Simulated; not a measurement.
# Moving the knobs of a GW run on Te2Pd (1T monolayer)

Aim: change settings of a G0W0 run on Te2Pd (1T monolayer) and see what moves.

Calculated with an electronic-structure code; G0W0 on PBEsol, plane waves, PAW.

## 1. The starting structure

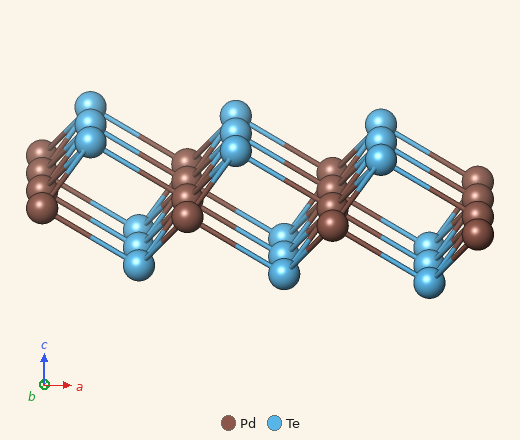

Start, viewed nearly edge on; palladium brown, tellurium blue. 3×3×1 cells are drawn. Some periodic images of atoms are drawn too.

The cell holds 3 atoms: 1 Pd and 2 Te. Its edges and angles: a = 3.971 Å, b = 3.971 Å, c = 28.600 Å, α = 90.0°, β = 90.0°, γ = 120.0°. Vacuum lies along c.

The structure was relaxed with PBEsol. The runs that relaxed it are not among those shown. Spin-orbit coupling is left out unless a step names it. The default PAW set here is soft_2. Its files were made with PBE. The Coulomb interaction is cut off across the vacuum.

## 2. The base run: 6×6×1 mesh, 241 empty bands, screening to 42 eV

Now the one-shot GW correction: screening in the RPA, then the self-energy of the levels asked for.

The input, input.yaml:

```yaml
crystal:
  lattice:
    - [3.9710432562, 0.0, 0.0]
    - [-1.9855216281, 3.4390243394, 0.0]
    - [0.0, 0.0, 28.6]
  atoms:
    - { symbol: Pd, position: [0.0, 0.0, 0.5] }
    - { symbol: Te, position: [0.3333333333, 0.6666666667, 0.5475690904] }
    - { symbol: Te, position: [0.6666666667, 0.3333333333, 0.4524309096] }
  periodic: [true, true, false]
kpoints:
  mp_grid: { grid: [6, 6, 1] }
hamiltonian:
  xc: pbesol
scf:
  occupations: { method: fixed }
gw:
  n_empty_bands: 241
  ecut_chi: 42.0
  qp_bands: [v2, c2]
  qp_kpoints: band_edges
  screening: { model: contour_deformation }
```

Command:

```bash
$ dft run input.yaml --threads 4 --pin off --max-ram 13824MiB --backend cpu --events-out ev --progress --plain --runs-dir out
```

Numbers of over 12 decimals in the logs are rounded to 6 here.

The log of the run:

```text
Engine: dft, aarch64-unknown-linux-gnu
Pseudopotentials: kind: paw
Pseudopotential: Pd, paw, valence charge 18, recommended cutoff 420 eV (normal), Pd.paw
Pseudopotential: Te, paw, valence charge 16, recommended cutoff 420 eV (normal), Te.paw
Functional definition: PBEsol
  exchange = pbesol_x
  correlation = pbesol_c
Crystal: 3 atoms, lattice volume = 390.576 Å³
Basis set: ecut = 420 eV, 7715 PW (Γ)
Bands: 30, of which v1, the nominal top of the filled ones, is band 25 counted from 1 (24 counted from 0)
Symmetry: 12 space group operations
Space group: P-3m1 (ITA 164), of the structure as read, at distance tolerance 7.3e-5 Å
k-points: 7 of 36
Non-local potential: Pd, projectors of the file, l = 0: 2, l = 1: 2, l = 2: 2, l = 3: 1
Non-local potential: Te, projectors of the file, l = 0: 2, l = 1: 2, l = 2: 2, l = 3: 2
PAW form: soft (Blöchl's): semilocal exchange-correlation on the pseudo side does not see the compensation charge
PAW frozen core: Pd, regenerated for the run's functional, and the local potential with it (the file was generated under x = pbe(κ = 0.804, μ = 0.219515), c = pbe(β = 0.066725))
PAW frozen core: Te, regenerated for the run's functional, and the local potential with it (the file was generated under x = pbe(κ = 0.804, μ = 0.219515), c = pbe(β = 0.066725))
PAW one-centre angular grid: Pd, 590 points (default); XC on 64 Gauss nodes
PAW one-centre angular grid: Te, 590 points (default); XC on 64 Gauss nodes
Initial density: superposition of atomic densities (neutral atoms: chi_scale 0, normalization atom), corrected by the library's trained network
Initial wavefunctions: pseudopotential atomic-orbital guess
Functional: x = pbesol(κ = 0.804, μ = 0.123457), c = pbesol(β = 0.046)
SCF iter   1: F=—  HF=-20710.303671 eV  |F-HF|=—  |Δ(HF+E_count)|=         —  Δρ=4.23e-3  dr2=8.88e-2  ethr=1.77e-3  ⟨swp⟩=6.4  Hψ=1044  notcnv=0  defer=21
preconditioner: auto → Resta (q_TF=auto, 1.937 Å⁻¹)  ε∞=2.1  [insulator: Δε(μ)=0.533 eV  Ē_g=8.355 eV  n_scr=46 (ndim 8)  ℏωp=8.8 eV  f_vac=0.765  ε∞_Penn≈2.1  vacuum switching on, ρ_ref=5.1e-3 e/Å³]
SCF iter   2: F=—  HF=-20710.304451 eV  |F-HF|=—  |Δ(HF+E_count)|=   7.80e-4  Δρ=4.57e-3  dr2=1.30e-1  ethr=1.78e-4  ⟨swp⟩=3.9  Hψ=553  notcnv=0  defer=21
SCF iter   3: F=—  HF=-20710.284062 eV  |F-HF|=—  |Δ(HF+E_count)|=   2.04e-2  Δρ=6.50e-4  dr2=1.91e-3  ethr=1.78e-4  ⟨swp⟩=2.6  Hψ=290  notcnv=0  defer=21
SCF iter   4: F=—  HF=-20710.284090 eV  |F-HF|=—  |Δ(HF+E_count)|=   2.76e-5  Δρ=1.51e-4  dr2=1.22e-4  ethr=3.81e-6  ⟨swp⟩=3.0  Hψ=473  notcnv=0  defer=21
SCF iter   5: F=—  HF=-20710.284091 eV  |F-HF|=—  |Δ(HF+E_count)|=   1.32e-6  Δρ=5.41e-5  dr2=2.04e-5  ethr=2.44e-7  ⟨swp⟩=4.6  Hψ=526  notcnv=0  defer=21
[...]
Σ components = -20710.284094   (vs F -20710.284094, Δ=0.00e0)
--- Band table (eV; the first three rows and the last of 7) ---
  k-point 0: bands = [... 21 lower, -6.7003, -5.3734, -4.6350, -4.6350, -2.8772, -2.8772, -0.6860 (-0.6883°), -0.6617, ... 1 higher]
  k-point 1: bands = [... 21 lower, -7.0172, -5.7169, -5.0755, -4.9642, -4.1631, -3.0586, -0.2408 (-0.2441°), -0.1244, ... 1 higher]
  k-point 2: bands = [... 21 lower, -7.5281, -7.0034, -6.1243, -5.8009, -3.9228, -3.1040, -0.8022, 0.4249, ... 1 higher]
  k-point 6: bands = [... 21 lower, -8.0892, -7.2261, -6.7515, -6.7515, -4.0554, -4.0554, 0.3886, 1.8626, ... 1 higher]
  ° read free of the cell's end (the report's vacuum.weakly_bound_levels)
--- G₀W₀: contour deformation, 8 samples at zero and on the imaginary axis and 1 off it, 36 q-points, 241 empty bands' worth ---
  eigenvalues of the whole cell's RPA ε∞ on this k-mesh (on a slab, of 1 + 4πα/V) = 1.1834, 12.3581, 12.3581; static W/v taken at q = 0 is 0.277442
  bands read: the sum over 266 bands ends inside a degenerate multiplet in 1 slot, whose members it reads at an even weight; the widest, k=6: bands 266 to 267 (counted from 1) at 1/2 each
  gw.qp_kpoints: band_edges: 6 of 7 stored k-points solved, in 1 pass; an edge of the gap read off the rows below is read off those points alone
    valence top: of the k-points left out ik 3 came nearest to being solved in a further pass, in band 25 (counted from 1, as in the quasiparticle table): it holds the edge there only if its correction is more favourable than any solved in that band by at least 1.746 eV; those differ by 0.139 eV
    conduction bottom: of the k-points left out ik 3 came nearest to being solved in a further pass, in band 26 (counted from 1, as in the quasiparticle table): it holds the edge there only if its correction is more favourable than any solved in that band by at least 0.586 eV; those differ by 0.115 eV
  `?` marks the rows in doubt; gw_qp.tsv's column doubts and the gw_qp event give each row's grounds
    ik  band        ε_KS         Σx   Σc(E_QP)       V_xc       Z   E_QP_lin       E_QP  E_QP is
     0    24     -4.6350   -15.8407     0.8593   -15.2066  0.6604    -4.4130    -4.4098  root
     0    25     -4.6350   -15.8407     0.8593   -15.2066  0.6604    -4.4130    -4.4098  root
     0    26     -2.8772   -16.6884    -2.4795   -19.7898  0.6524    -2.2104    -2.2555  root
     0    27     -2.8772   -16.6884    -2.4795   -19.7898  0.6524    -2.2104    -2.2555  root
     1    24     -5.0755   -17.5484     1.4355   -16.3263  0.6690    -4.8576    -4.8621  root
     1    25     -4.9642   -14.1993     0.9440   -13.3419  0.6456    -4.8783    -4.8776  root
     1    26     -4.1631   -15.7177    -1.9835   -18.2490  0.6602    -3.5770    -3.6153  root
     1    27     -3.0586   -15.3562    -2.6998   -18.6410  0.6315    -2.4481    -2.4735  root
[...]
5    26     -4.0767   -14.6188    -2.3130   -17.4406  0.6507    -3.5385    -3.5678  root ?
[...]
6    24     -6.7515   -24.4460     3.7318   -20.8973  0.6166    -6.5731    -6.5684  root
     6    25     -6.7515   -24.4460     3.7318   -20.8973  0.6166    -6.5731    -6.5684  root
     6    26     -4.0554   -14.2011    -2.5076   -17.2229  0.6455    -3.5152    -3.5412  root
     6    27     -4.0554   -14.2011    -2.5076   -17.2229  0.6455    -3.5152    -3.5412  root
[key lines of the parts left out:]
SCF converged after 7 iterations
Free energy (F): -20710.284094 eV
Fermi energy:    -4.634955 eV
```

Run time: 56 s. Hardware: 4 threads of Arm Neoverse V1, shared host; peak memory 1.7 GiB.

Numbers from this step:

```yaml
bands_summed: 266
plane_waves_in_the_screening_matrix: 235
q_points_in_the_mesh: 36
g0w0_gap_on_the_mesh: 0.7945 eV
k_of_the_valence_top: 0, 0, 0
k_of_the_conduction_bottom: 0, 0.1667, 0
starting_gap_on_the_mesh: 0.4718 eV
z_at_the_valence_top: 0.6604
z_at_the_conduction_bottom: 0.6602
least_direct_g0w0_gap_on_the_computed_points: 1.247 eV
```

The gap on the mesh goes from 0.47 eV to 0.79 eV, a correction of +0.32 eV. Between the two edge states, bare exchange in place of the xc potential would open the gap by 3.17 eV, and correlation takes back 2.84 eV.

## 3. Variant: frequency model

input.yaml: that of step 2 with these lines changed.

```diff
@@ -21,2 +21,2 @@
   qp_kpoints: band_edges
-  screening: { model: contour_deformation }
+  screening: { model: godby_needs }
```

The log of the run:

```text
[...]
Crystal: 3 atoms, lattice volume = 390.576 Å³
Basis set: ecut = 420 eV, 7715 PW (Γ)
Bands: 30, of which v1, the nominal top of the filled ones, is band 25 counted from 1 (24 counted from 0)
Symmetry: 12 space group operations
[...]
k-points: 7 of 36
[...]
SCF iter   1: F=—  HF=-20710.303671 eV  |F-HF|=—  |Δ(HF+E_count)|=         —  Δρ=4.23e-3  dr2=8.88e-2  ethr=1.77e-3  ⟨swp⟩=6.4  Hψ=1044  notcnv=0  defer=21
[...]
SCF iter   7: F=-20710.284094 eV  HF=-20710.284094 eV  |F-HF|=1.63e-8  |Δ(HF+E_count)|=   8.72e-7  Δρ=3.72e-6  dr2=9.08e-8  ethr=2.00e-10  ⟨swp⟩=21.9  Hψ=1304  notcnv=0
SCF 1 converged in 7 iterations: F = -20710.284094 eV  dr2 = 9.08e-8
[...]
NSCF: frozen V_eff on 7 k-points
G₀W₀ screening: q 1/7
[... further progress lines ...]
SCF converged after 7 iterations
Free energy (F): -20710.284094 eV
[...]
Internal energy: -20710.284094 eV  (E = F + TS)
E sigma→0 (E₀):  -20710.284094 eV
Fermi energy:    -4.634955 eV
[...]
--- Band table (eV; the first three rows and the last of 7) ---
  k-point 0: bands = [... 21 lower, -6.7003, -5.3734, -4.6350, -4.6350, -2.8772, -2.8772, -0.6860 (-0.6883°), -0.6617, ... 1 higher]
  k-point 1: bands = [... 21 lower, -7.0172, -5.7169, -5.0755, -4.9642, -4.1631, -3.0586, -0.2408 (-0.2441°), -0.1244, ... 1 higher]
  k-point 2: bands = [... 21 lower, -7.5281, -7.0034, -6.1243, -5.8009, -3.9228, -3.1040, -0.8022, 0.4249, ... 1 higher]
  k-point 6: bands = [... 21 lower, -8.0892, -7.2261, -6.7515, -6.7515, -4.0554, -4.0554, 0.3886, 1.8626, ... 1 higher]
  ° read free of the cell's end (the report's vacuum.weakly_bound_levels)
--- G₀W₀: ω_p = 34.8340 eV, 36 q-points, 241 empty bands' worth ---
[...]
GN-PPA: 868542/2113819 pairs with Re ω̃² < 0 across q-mesh
[...]
0    24     -4.6350   -15.8407     0.8787   -15.2066  0.7728    -4.3909    -4.3904  root
     0    25     -4.6350   -15.8407     0.8787   -15.2066  0.7728    -4.3909    -4.3904  root
     0    26     -2.8772   -16.6884    -2.2430   -19.7898  0.7650    -2.0156    -2.0189  root
     0    27     -2.8772   -16.6884    -2.2430   -19.7898  0.7650    -2.0156    -2.0189  root
     1    24     -5.0755   -17.5484     1.4490   -16.3263  0.7710    -4.8490    -4.8486  root
     1    25     -4.9642   -14.1993     0.9090   -13.3419  0.7743    -4.9126    -4.9126  root
     1    26     -4.1631   -15.7177    -1.8591   -18.2490  0.7712    -3.4873    -3.4909  root
     1    27     -3.0586   -15.3562    -2.4834   -18.6410  0.7656    -2.2510    -2.2572  root
[...]
6    24     -6.7515   -24.4460     3.7320   -20.8973  0.7519    -6.5686    -6.5682  root
     6    25     -6.7515   -24.4460     3.7320   -20.8973  0.7519    -6.5686    -6.5682  root
     6    26     -4.0554   -14.2011    -2.3951   -17.2229  0.7688    -3.4249    -3.4287  root
     6    27     -4.0554   -14.2011    -2.3951   -17.2229  0.7688    -3.4249    -3.4287  root
```

Wall time 61 s (4 threads); peak memory 1.7 GiB.

The G0W0 gap on the mesh is 0.900 eV.

Against the base:

| setting | base | variant |
| --- | --- | --- |
| frequency model | contour deformation | plasmon pole |

| quantity | variant | base |
| --- | --- | --- |
| starting gap on the mesh | 0.472 | 0.472 |
| G0W0 gap on the mesh | 0.900 | 0.794 |
| least direct G0W0 gap on the computed points | 1.358 | 1.247 |
| Z at the valence top | 0.773 | 0.660 |
| Z at the conduction bottom | 0.771 | 0.660 |

## 4. Outcome

```json
{
  "base": "0.79 eV, 56 s",
  "frequency model": "0.90 eV, 61 s"
}
```

**Reading.** Frequency model: the gap moves by +0.11 eV. All runs here use a coarse mesh and modest cutoffs; they test settings and are not final values. The mesh in the plane is coarse for a sheet; gap and any exciton binding can still move on denser ones. The runs have no spin polarisation. For a closed low-spin shell that is the natural state; where a d or f shell is open it is a constraint, and the gap is then not the crystal's own. With d states at the gap, one-shot GW leans hard on its start. The many-body steps are scalar-relativistic: spin-orbit coupling is not in them.

[Paths, hosts, dates, memory and timing lines, banners, echoed tables and standing remarks are left out of the program output.]

[Logs are printed without paths, hosts, clocks, repeated set-up lines and the standing remarks that a program may print on its own settings, such as how far it seeks lower states.]

[Runs of the session that timed out or met a known fault of the program may be left out.]

[Cells called generated may have been cut or substituted from an entry of the Crystallography Open Database or the Materials Project.]

[Hosts, paths, dates, database ids (printed as entryN), source tags and the programs' standing remarks are cut or masked in the printed files.]
